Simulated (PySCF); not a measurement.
C$_{3}$H$_{4}$N$_{2}$, SMILES `c1c[nH]cn1`.

Method: CAM-B3LYP/6-31+G*; geometry: GFN2-xTB; program: PySCF. No frequency check shows the geometry to be a minimum.

Geometry (Å), atoms numbered from 1:

```
C1       1.1591    0.1208    0.0000
C2       0.4567   -1.0488    0.0000
N3      -0.8611   -0.6866    0.0000
C4      -0.8913    0.6681    0.0000
N5       0.3058    1.1781    0.0000
H6       2.2197    0.2702    0.0000
H7       0.7699   -2.0723    0.0000
H8      -1.6491   -1.3130    0.0000
H9      -1.8008    1.2347    0.0000
```

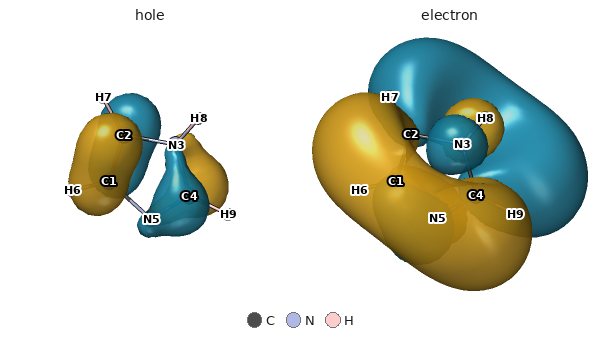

Leading natural transition orbital pair of S₃ (TDA singlet states); the surfaces enclose about 70 % of each orbital's density.

> What kind of excitation is it, and where does it lie?

6.66 eV (186 nm), f = 0.199 (bright), π → π*; the leading pair carries 96 %; hole on C2 (31 %), C1 (25 %) and C4 (21 %), electron on C4 (31 %), C2 (19 %) and N3 (16 %); their centroids lie 0.7 Å apart; S₂ lies within 0.1 eV of it. In canonical orbitals it is mainly HOMO → LUMO+2 (93 %). The HOMO–LUMO gap is 8.61 eV.

Cost: the PySCF run behind this (9 atoms in its input) needed 2.4 min on one thread of Arm Neoverse V2. The host was shared with other jobs.
